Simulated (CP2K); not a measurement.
# CHClFGeN (SMILES N#[C][GeH]([F])[Cl]) at PM3

Aim: the vertical singlet–triplet gap of CHClFGeN at PM3, from 2 runs. 

The calculation is run with CP2K 2026.2.

11 further runs of the same task are left out: 7 that didn't finish, 4 set aside as unsound or not needed. Runs told in other sessions of the task aren't counted.

## Step 1: Starting point

The species is CHClFGeN (6 atoms), meant as a singlet with charge 0. As SMILES, `N#[C][GeH]([F])[Cl]`. The shape is that of a PBE0-D4/def2-TZVP optimisation.

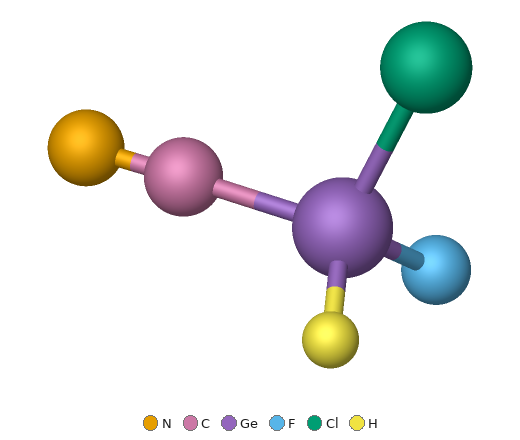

The structure, seen from a chosen angle (nitrogen amber, carbon pink, germanium purple, fluorine blue, chlorine teal, hydrogen yellow).

## Step 2: The energy at PM3

The input, molecule.xyz:

```xyz
6

N     -1.036900    -2.307000     0.030700
C     -0.544000    -1.267300     0.040100
Ge     0.237100     0.477900     0.107700
F      1.896000     0.253800    -0.276600
Cl    -0.627600     1.648100    -1.423900
H      0.117300     1.130400     1.475800
```

The input, job.inp:

```
&GLOBAL
  PROJECT_NAME job
  RUN_TYPE ENERGY
  PRINT_LEVEL MEDIUM
&END GLOBAL

&FORCE_EVAL
  METHOD QS
  &DFT
    CHARGE 0
    MULTIPLICITY 1
    &QS
      METHOD PM3
      EPS_DEFAULT 1.0E-10
      &SE
        &COULOMB
          CUTOFF [angstrom] 50
          RC_RANGE [angstrom] 0
        &END COULOMB
        &EXCHANGE
          CUTOFF [angstrom] 50
          RC_RANGE [angstrom] 0
        &END EXCHANGE
      &END SE
    &END QS
    # isolated system
    &POISSON
      PERIODIC NONE
      POISSON_SOLVER ANALYTIC
    &END POISSON
    # SCF settings
    &SCF
      SCF_GUESS ATOMIC
      EPS_SCF 1.0E-07
      MAX_SCF 40
      &OT ON
        MINIMIZER DIIS
        PRECONDITIONER FULL_ALL
      &END OT
      &OUTER_SCF
        EPS_SCF 1.0E-07
        MAX_SCF 8
      &END OUTER_SCF
    &END SCF
    # extra output
    &PRINT
      &MOMENTS
        PERIODIC F
        REFERENCE COM
        MAX_MOMENT 1
      &END MOMENTS
      &MO_CUBES
        NLUMO 1
        NHOMO -1
        WRITE_CUBE F
      &END MO_CUBES
      &HIRSHFELD OFF
      &END HIRSHFELD
    &END PRINT
  &END DFT
  # structure
  &SUBSYS
    &CELL
      ABC [angstrom] 14.9 16 14.9
      PERIODIC NONE
    &END CELL
    &TOPOLOGY
      COORD_FILE_NAME molecule.xyz
      COORD_FILE_FORMAT XYZ
      &CENTER_COORDINATES
      &END CENTER_COORDINATES
    &END TOPOLOGY
  &END SUBSYS
&END FORCE_EVAL
```

On the command line:

```bash
OMP_NUM_THREADS=1 cp2k.psmp -i job.inp -o job.out
```

The program printed:

```text
CP2K| version string:                                       CP2K version 2026.2
[...]
 GLOBAL| Method name                                                        CP2K
[...]
 GLOBAL| Run type                                                         ENERGY
[...]
                             - Atoms:                                          6
[...]
                             - Spherical basis functions:                     21
[...]
 Number of electrons:                                                         28
[...]
     1 OT DIIS     0.15E+00    0.0     0.35242760       -37.3622403376 -3.74E+01
[...]
    11 OT DIIS     0.15E+00    0.0     0.00000008       -41.9574416665 -3.34E-12
  *** SCF run converged in    11 steps ***
  Core-core repulsion energy [eV]:                           1480.70196820193883
  Core Hamiltonian energy [eV]:                             -1852.24061182279411
  Two-electron integral energy [eV]:                        -1540.36281441317806
  Electronic energy [eV]:                                   -2622.42201902938314
  Total energy [eV]:                                        -1141.72005082744408
  Atomic reference energy [eV]:                              1139.17208222563204
  Heat of formation [kcal/mol]:                               -58.75755647161636
[...]
 SE_DIPOLE| Moment [Debye]         -0.30625949      -2.59492562      -1.74385391
 SE_DIPOLE| Derivative [a.u.]       0.00000000       0.00000000       0.00000000
 *** WARNING in qs_scf_post_se.F:140 :: Printing of MO cube files not ***
 *** implemented for Semi-Empirical method.                           ***
 ENERGY| Total FORCE_EVAL ( QS ) energy [hartree]            -41.957441666545698
[...]
```

Wall time 0.68 s (1 thread of Arm Neoverse V1, shared host).

## Step 3: The triplet, same level

molecule.xyz is that of step 2.

The input, molecule.inp:

```
&GLOBAL
  PROJECT molecule
  RUN_TYPE ENERGY
  PRINT_LEVEL MEDIUM
&END GLOBAL

&FORCE_EVAL
  METHOD QS
  &DFT
    MULTIPLICITY 3
    UKS T
    &QS
      METHOD PM3
      EPS_DEFAULT 1.0E-10
      &SE
        &COULOMB
          CUTOFF [angstrom] 50
          RC_RANGE [angstrom] 0
        &END COULOMB
        &EXCHANGE
          CUTOFF [angstrom] 50
          RC_RANGE [angstrom] 0
        &END EXCHANGE
      &END SE
    &END QS
    &POISSON
      PERIODIC NONE
      POISSON_SOLVER ANALYTIC
    &END POISSON
    &SCF
      SCF_GUESS ATOMIC
      EPS_SCF 1.0E-07
      MAX_SCF 40
      &OT
        MINIMIZER DIIS
        PRECONDITIONER FULL_ALL
      &END OT
      &OUTER_SCF
        EPS_SCF 1.0E-07
        MAX_SCF 8
      &END OUTER_SCF
    &END SCF
    &PRINT
      &MOMENTS
        PERIODIC F
        REFERENCE COM
        MAX_MOMENT 1
      &END MOMENTS
      &MO_CUBES
        NLUMO 1
        NHOMO -1
        WRITE_CUBE F
      &END MO_CUBES
      &HIRSHFELD OFF
      &END HIRSHFELD
    &END PRINT
  &END DFT
  &SUBSYS
    &CELL
      ABC 14.9 16 14.9
      PERIODIC NONE
    &END CELL
    &TOPOLOGY
      COORD_FILE_NAME molecule.xyz
      COORD_FILE_FORMAT XYZ
      &CENTER_COORDINATES
      &END CENTER_COORDINATES
    &END TOPOLOGY
  &END SUBSYS
&END FORCE_EVAL
```

On the command line:

```bash
OMP_NUM_THREADS=1 cp2k.psmp -i molecule.inp > molecule.out 2>&1
```

The program printed:

```text
CP2K| version string:                                       CP2K version 2026.2
[...]
 GLOBAL| Method name                                                        CP2K
[...]
 GLOBAL| Run type                                                         ENERGY
[...]
                             - Atoms:                                          6
[...]
                             - Spherical basis functions:                     21
[...]
 Number of electrons:                                                         15
[...]
     1 OT DIIS     0.15E+00    0.0     0.17820637       -37.3775773561 -3.74E+01
[...]
    12 OT DIIS     0.15E+00    0.0     0.00000009       -41.8241889827 -8.93E-12
  *** SCF run converged in    12 steps ***
  Core-core repulsion energy [eV]:                           1480.70196820193883
  Core Hamiltonian energy [eV]:                             -1844.91075004423851
  Two-electron integral energy [eV]:                        -1547.77055811259925
  Electronic energy [eV]:                                   -2618.79602910053836
  Total energy [eV]:                                        -1138.09406089859931
  Atomic reference energy [eV]:                              1139.17208222563204
  Heat of formation [kcal/mol]:                                24.85976434547737
[...]
 SE_DIPOLE| Moment [Debye]         -0.23956802      -2.33672822      -0.58019566
 SE_DIPOLE| Derivative [a.u.]       0.00000000       0.00000000       0.00000000
 *** WARNING in qs_scf_post_se.F:140 :: Printing of MO cube files not ***
 *** implemented for Semi-Empirical method.                           ***
 ENERGY| Total FORCE_EVAL ( QS ) energy [hartree]            -41.824188982743983
[...]
```

Run time: 1.1 s. Hardware: 1 thread of Arm Neoverse V1, shared host.

## Step 4: Results

At PM3:

```
                                        quantity           value
                           singlet: total energy    -41.95744 Eh
                          singlet: dipole moment          3.14 D
                      singlet: heat of formation  -58.8 kcal/mol
                           triplet: total energy    -41.82419 Eh
                          triplet: dipole moment          2.42 D
                      triplet: heat of formation   24.9 kcal/mol
vertical energy of the triplet above the singlet        3.626 eV
```

**Reading.** At this shape the triplet lies 3.63 eV (84 kcal/mol) above the singlet.
